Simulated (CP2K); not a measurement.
**OF2 (oxygen difluoride): a chain of runs**

Aim: energy and gradient (BLYP/TZVP-MOLOPT-PBE-GTH), then energy and forces (BLYP/TZVP-MOLOPT-PBE-GTH), then energy and forces (BLYP/TZVP-MOLOPT-PBE-GTH) of OF2 (oxygen difluoride). The setting varied is the grid backend. 

The calculation is run with CP2K 2026.2.

## (1) The system as given

The species is OF2 (3 atoms), meant as a singlet with charge 0. SMILES: `FOF`. The coordinates come from a GFN2-xTB relaxation.

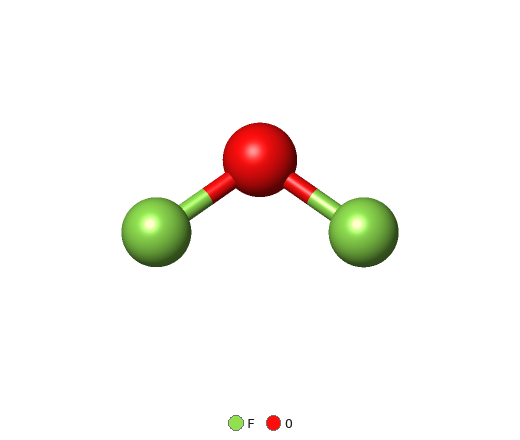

The structure, seen from a chosen angle (fluorine green, oxygen red).

## (2) Energy and forces at BLYP/TZVP-MOLOPT-PBE-GTH (core potential, grid backend REFERENCE) (run 1)

The input, molecule.inp:

```
&FORCE_EVAL
  METHOD Quickstep
  &DFT
    BASIS_SET_FILE_NAME BASIS_MOLOPT_UZH
    POTENTIAL_FILE_NAME POTENTIAL_UZH
    &QS
      METHOD GPW
      EPS_DEFAULT 1.0E-10
    &END
    &MGRID
      CUTOFF 400
      REL_CUTOFF 50
      NGRIDS 4
    &END
    ! cluster boundary conditions
    &POISSON
      PERIODIC NONE
      POISSON_SOLVER WAVELET
    &END
    ! SCF settings
    &SCF
      SCF_GUESS ATOMIC
      EPS_SCF 1.0E-06
      MAX_SCF 100
      ADDED_MOS 10
      &DIAGONALIZATION
        ALGORITHM STANDARD
      &END
      &MIXING
        METHOD PULAY_MIXING
        ALPHA 0.3
        NBUFFER 4
      &END
    &END
    ! exchange and correlation
    &XC
      &XC_FUNCTIONAL BLYP
      &END
    &END
    ! extra output
    &PRINT
      &MOMENTS
        PERIODIC F
        REFERENCE COM
        MAX_MOMENT 1
      &END
      &MO ON
        ENERGIES T
        OCCUPATION_NUMBERS T
        NDIGITS 6
        &EACH
          QS_SCF 0
        &END
        ADD_LAST NUMERIC
      &END
      &HIRSHFELD OFF
      &END
    &END
  &END
  &SUBSYS
    ! box in angstrom
    &CELL
      ABC 8.9 8.9 8.9
      PERIODIC NONE
    &END
    &COORD
      F      0.956190    -0.330530     0.490900
      O      0.000730     0.544900     0.060070
      F     -0.956920    -0.214370    -0.550970
    &END
    &TOPOLOGY
      &CENTER_COORDINATES
      &END
    &END
    &KIND F
      BASIS_SET TZVP-MOLOPT-PBE-GTH-q7
      POTENTIAL GTH-PBE-q7
    &END
    &KIND O
      BASIS_SET TZVP-MOLOPT-PBE-GTH-q6
      POTENTIAL GTH-PBE-q6
    &END
  &END
  ! extra output
  &PRINT
    &FORCES ON
    &END
  &END
&END

&GLOBAL
  PROJECT molecule
  RUN_TYPE ENERGY_FORCE
  PRINT_LEVEL MEDIUM
  &GRID
    BACKEND REFERENCE
  &END
&END
```

Command:

```sh
$ OMP_NUM_THREADS=1 cp2k.psmp -i molecule.inp > molecule.out 2>&1
```

What it wrote:

```text
CP2K| version string:                                       CP2K version 2026.2
[...]
 GLOBAL| Method name                                                        CP2K
[...]
 GLOBAL| Run type                                                   ENERGY_FORCE
[...]
 DFT| Spin restricted Kohn-Sham (RKS) calculation                            RKS
 DFT| Multiplicity                                                             1
[...]
 DFT| Charge                                                                   0
[...]
 FUNCTIONAL| BECKE88:
 FUNCTIONAL| LYP:
 QS| Method:                                                                 GPW
[...]
 QS| Density cutoff [a.u.]:                                                200.0
[...]
 QS| Relative density cutoff [a.u.]:                                        25.0
[...]
                             - Atoms:                                          3
[...]
                             - Spherical basis functions:                     51
[...]
 Number of electrons:                                                         20
[...]
     1 NoMix/Diag. 0.30E+00    1.6     0.66721921       -64.4613569054 -6.45E+01
[...]
    38 Pulay/Diag. 0.30E+00    1.2     0.00000043       -64.2576367449 -1.09E-06
  *** SCF run converged in    38 steps ***
[...]
  Overlap energy of the core charge distribution:               0.00000000000007
  Self energy of the core charge distribution:               -170.24822592708904
  Core Hamiltonian energy:                                     47.69954654829995
  Hartree energy:                                              70.91104379806933
  Exchange-correlation energy:                                -12.62000116414047
  Total energy:                                               -64.25763674486016
[...]
  Dipole moment [Debye]
    X=  0.2752996E-02 Y=  0.1753239E+00 Z=  0.2050265E-01  Total=      0.1765401
 ENERGY| Total FORCE_EVAL ( QS ) energy [hartree]            -64.257636285986280
 FORCES| Atomic forces [hartree/bohr]
 FORCES|   Atom     x               y               z               |f|
 FORCES|      1  3.26849272E-02 -6.26232890E-02  6.32030436E-02   9.47871590E-02
 FORCES|      2  1.85041726E-03  9.03369540E-02  9.45589068E-03   9.08493433E-02
 FORCES|      3 -3.00420140E-02 -2.36091497E-02 -6.55529251E-02   7.58755596E-02
 FORCES| Sum     4.49333051E-03  4.10451535E-03  7.10600917E-03
 FORCES| Total atomic force                                       9.35587685E-03
[...]
```

Wall time 49 s (1 thread of Intel Xeon Platinum 8488C (Sapphire Rapids), shared host); peak memory 0.83 GiB.

## (3) Energy and gradient at BLYP/TZVP-MOLOPT-PBE-GTH (core potential, grid backend CPU) (run 2)

The input, job.inp:

```
&FORCE_EVAL
  METHOD Quickstep
  &DFT
    BASIS_SET_FILE_NAME BASIS_MOLOPT_UZH
    POTENTIAL_FILE_NAME POTENTIAL_UZH
    CHARGE 0
    MULTIPLICITY 1
    &QS
      METHOD GPW
      EPS_DEFAULT 1.0E-10
    &END QS
    &MGRID
      CUTOFF 400
      REL_CUTOFF 50
      NGRIDS 4
    &END MGRID
    &POISSON
      PERIODIC NONE
      POISSON_SOLVER WAVELET
    &END POISSON
    # self-consistent field
    &SCF
      SCF_GUESS ATOMIC
      EPS_SCF 1.0E-06
      MAX_SCF 100
      ADDED_MOS 10
      &DIAGONALIZATION
        ALGORITHM STANDARD
      &END DIAGONALIZATION
      &MIXING
        METHOD PULAY_MIXING
        ALPHA 0.3
        NBUFFER 4
      &END MIXING
    &END SCF
    &XC
      &XC_FUNCTIONAL BLYP
      &END XC_FUNCTIONAL
    &END XC
    &PRINT
      &MOMENTS
        PERIODIC F
        REFERENCE COM
        MAX_MOMENT 1
      &END MOMENTS
      &MO ON
        ENERGIES T
        OCCUPATION_NUMBERS T
        NDIGITS 6
        &EACH
          QS_SCF 0
        &END EACH
        ADD_LAST NUMERIC
      &END MO
      &HIRSHFELD OFF
      &END HIRSHFELD
    &END PRINT
  &END DFT
  # atoms, cell and kinds
  &SUBSYS
    # box in angstrom
    &CELL
      ABC [angstrom] 8.9 8.9 8.9
      PERIODIC NONE
    &END CELL
    &COORD
      F      0.956190    -0.330530     0.490900
      O      0.000730     0.544900     0.060070
      F     -0.956920    -0.214370    -0.550970
    &END COORD
    &TOPOLOGY
      &CENTER_COORDINATES
      &END CENTER_COORDINATES
    &END TOPOLOGY
    &KIND F
      BASIS_SET TZVP-MOLOPT-PBE-GTH-q7
      POTENTIAL GTH-PBE-q7
    &END KIND
    &KIND O
      BASIS_SET TZVP-MOLOPT-PBE-GTH-q6
      POTENTIAL GTH-PBE-q6
    &END KIND
  &END SUBSYS
  &PRINT
    &FORCES ON
    &END FORCES
  &END PRINT
&END FORCE_EVAL

&GLOBAL
  PROJECT job
  RUN_TYPE ENERGY_FORCE
  PRINT_LEVEL MEDIUM
  &GRID
    BACKEND CPU
  &END GRID
&END GLOBAL
```

Command:

```sh
$ OMP_NUM_THREADS=1 cp2k.psmp -i job.inp > job.out 2>&1
```

What it wrote:

```text
CP2K| version string:                                       CP2K version 2026.2
[...]
 GLOBAL| Method name                                                        CP2K
[...]
 GLOBAL| Run type                                                   ENERGY_FORCE
[...]
 DFT| Spin restricted Kohn-Sham (RKS) calculation                            RKS
 DFT| Multiplicity                                                             1
[...]
 DFT| Charge                                                                   0
[...]
 FUNCTIONAL| BECKE88:
 FUNCTIONAL| LYP:
 QS| Method:                                                                 GPW
[...]
 QS| Density cutoff [a.u.]:                                                200.0
[...]
 QS| Relative density cutoff [a.u.]:                                        25.0
[...]
                             - Atoms:                                          3
[...]
                             - Spherical basis functions:                     51
[...]
 Number of electrons:                                                         20
[...]
     1 NoMix/Diag. 0.30E+00    1.7     0.66721921       -64.4613569054 -6.45E+01
[...]
    38 Pulay/Diag. 0.30E+00    1.2     0.00000043       -64.2576367449 -1.09E-06
  *** SCF run converged in    38 steps ***
[...]
  Overlap energy of the core charge distribution:               0.00000000000007
  Self energy of the core charge distribution:               -170.24822592708904
  Core Hamiltonian energy:                                     47.69954654829995
  Hartree energy:                                              70.91104379806933
  Exchange-correlation energy:                                -12.62000116414047
  Total energy:                                               -64.25763674486016
[...]
  Dipole moment [Debye]
    X=  0.2752996E-02 Y=  0.1753239E+00 Z=  0.2050265E-01  Total=      0.1765401
 ENERGY| Total FORCE_EVAL ( QS ) energy [hartree]            -64.257636285986280
 FORCES| Atomic forces [hartree/bohr]
 FORCES|   Atom     x               y               z               |f|
 FORCES|      1  3.26849272E-02 -6.26232890E-02  6.32030436E-02   9.47871590E-02
 FORCES|      2  1.85041726E-03  9.03369540E-02  9.45589068E-03   9.08493433E-02
 FORCES|      3 -3.00420140E-02 -2.36091497E-02 -6.55529251E-02   7.58755596E-02
 FORCES| Sum     4.49333051E-03  4.10451535E-03  7.10600917E-03
 FORCES| Total atomic force                                       9.35587685E-03
[...]
```

Run time: 49 s. Hardware: 1 thread of Intel Xeon Platinum 8488C (Sapphire Rapids), shared host; peak memory 0.82 GiB.

## (4) Energy and gradient at BLYP/TZVP-MOLOPT-PBE-GTH (core potential, grid backend DGEMM) (run 3)

The input, qs.inp:

```
&global
 project qs
 run_type ENERGY_FORCE
 print_level MEDIUM
 &grid
  backend DGEMM
 &end grid
&end global

&force_eval
 method Quickstep
 &dft
  basis_set_file_name BASIS_MOLOPT_UZH
  potential_file_name POTENTIAL_UZH
  &qs
   method GPW
   eps_default 1.0E-10
  &end qs
  &mgrid
   cutoff 400
   rel_cutoff 50
   ngrids 4
  &end mgrid
  &poisson
   periodic NONE
   poisson_solver WAVELET
  &end poisson
  &scf
   scf_guess ATOMIC
   eps_scf 1.0E-06
   max_scf 100
   added_mos 10
   &diagonalization
    algorithm STANDARD
   &end diagonalization
   &mixing
    method PULAY_MIXING
    alpha 0.3
    nbuffer 4
   &end mixing
  &end scf
  &xc
   &xc_functional BLYP
   &end xc_functional
  &end xc
  &print
   &moments
    periodic F
    reference COM
    max_moment 1
   &end moments
   &mo ON
    energies T
    occupation_numbers T
    ndigits 6
    &each
     qs_scf 0
    &end each
    add_last NUMERIC
   &end mo
   &hirshfeld OFF
   &end hirshfeld
  &end print
 &end dft
 &subsys
  &cell
   abc 8.9 8.9 8.9
   periodic NONE
  &end cell
  &coord
   F      0.956190    -0.330530     0.490900
   O      0.000730     0.544900     0.060070
   F     -0.956920    -0.214370    -0.550970
  &end coord
  &topology
   &center_coordinates
   &end center_coordinates
  &end topology
  &kind F
   basis_set TZVP-MOLOPT-PBE-GTH-q7
   potential GTH-PBE-q7
  &end kind
  &kind O
   basis_set TZVP-MOLOPT-PBE-GTH-q6
   potential GTH-PBE-q6
  &end kind
 &end subsys
 &print
  &forces ON
  &end forces
 &end print
&end force_eval
```

Command:

```sh
$ OMP_NUM_THREADS=1 cp2k.psmp qs.inp > qs.out
```

What it wrote:

```text
CP2K| version string:                                       CP2K version 2026.2
[...]
 GLOBAL| Method name                                                        CP2K
[...]
 GLOBAL| Run type                                                   ENERGY_FORCE
[...]
 DFT| Spin restricted Kohn-Sham (RKS) calculation                            RKS
 DFT| Multiplicity                                                             1
[...]
 DFT| Charge                                                                   0
[...]
 FUNCTIONAL| BECKE88:
 FUNCTIONAL| LYP:
 QS| Method:                                                                 GPW
[...]
 QS| Density cutoff [a.u.]:                                                200.0
[...]
 QS| Relative density cutoff [a.u.]:                                        25.0
[...]
                             - Atoms:                                          3
[...]
                             - Spherical basis functions:                     51
[...]
 Number of electrons:                                                         20
[...]
     1 NoMix/Diag. 0.30E+00    1.6     0.66721921       -64.4613569038 -6.45E+01
[...]
    34 Pulay/Diag. 0.30E+00    1.2     0.00000021       -64.2576343316  7.23E-07
  *** SCF run converged in    34 steps ***
[...]
  Overlap energy of the core charge distribution:               0.00000000000007
  Self energy of the core charge distribution:               -170.24822592708904
  Core Hamiltonian energy:                                     47.69954819448245
  Hartree energy:                                              70.91104435442868
  Exchange-correlation energy:                                -12.62000095342663
  Total energy:                                               -64.25763433160448
[...]
  Dipole moment [Debye]
    X=  0.2752866E-02 Y=  0.1753227E+00 Z=  0.2050247E-01  Total=      0.1765389
 ENERGY| Total FORCE_EVAL ( QS ) energy [hartree]            -64.257636284001308
 FORCES| Atomic forces [hartree/bohr]
 FORCES|   Atom     x               y               z               |f|
 FORCES|      1  3.26849069E-02 -6.26232743E-02  6.32030474E-02   9.47871448E-02
 FORCES|      2  1.85041715E-03  9.03369383E-02  9.45589133E-03   9.08493277E-02
 FORCES|      3 -3.00419836E-02 -2.36091292E-02 -6.55529262E-02   7.58755422E-02
 FORCES| Sum     4.49334044E-03  4.10453481E-03  7.10601246E-03
 FORCES| Total atomic force                                       9.35589266E-03
[...]
```

Wall time 45 s (1 thread of Intel Xeon Platinum 8488C (Sapphire Rapids), shared host); peak memory 0.82 GiB.

## (5) Summary of results

| quantity | value |
| --- | --- |
| run 1, BLYP/TZVP-MOLOPT-PBE-GTH: total energy | -64.25764 Eh |
| run 1, BLYP/TZVP-MOLOPT-PBE-GTH: dipole moment | 0.18 D |
| run 1, BLYP/TZVP-MOLOPT-PBE-GTH: HOMO energy | -7.45 eV |
| run 1, BLYP/TZVP-MOLOPT-PBE-GTH: LUMO energy | -3.40 eV |
| run 1, BLYP/TZVP-MOLOPT-PBE-GTH: HOMO–LUMO gap | 4.06 eV |
| run 1, BLYP/TZVP-MOLOPT-PBE-GTH: largest force on an atom | 4.874 eV/Å |

The largest force (run 1, BLYP/TZVP-MOLOPT-PBE-GTH) is 4.87 eV/Å: the shape isn't a stationary point for this species at this level. The largest force (run 3, BLYP/TZVP-MOLOPT-PBE-GTH) is 4.87 eV/Å: the shape isn't a stationary point for this species at this level. The largest force (run 2, BLYP/TZVP-MOLOPT-PBE-GTH) is 4.87 eV/Å: the shape isn't a stationary point for this species at this level.
